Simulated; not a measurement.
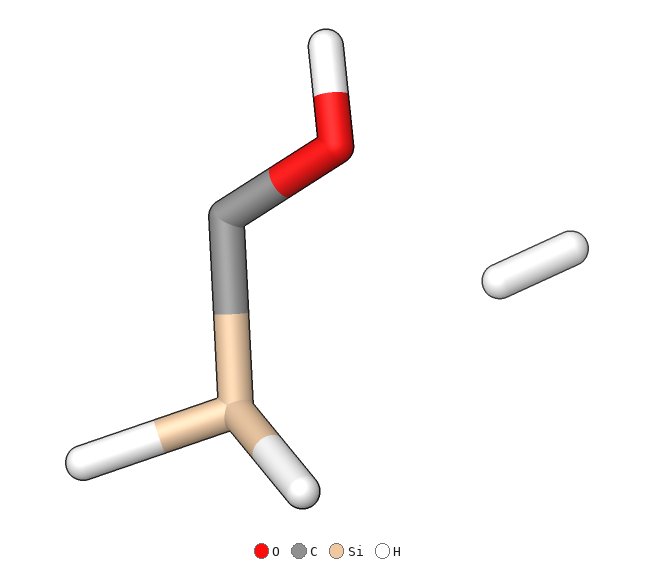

Charge −1, singlet. The geometry was computed by an optimisation with PBE0-D4/def2-TZVPD. No frequency run is at hand to confirm it as a minimum. Level of theory: RKS B3LYP-D4/def2-TZVPPD.

Predict the main results.

The species is CH₅OSi⁻.
- dispersion correction: −23.4 kJ/mol

Timing: the B3LYP-D4/def2-TZVPPD run behind this (8 atoms in its input) took 5.5 s (wall time) on 2 threads of Intel Xeon Platinum 8175M. The host was shared, so the time is rough. The program was a development build.
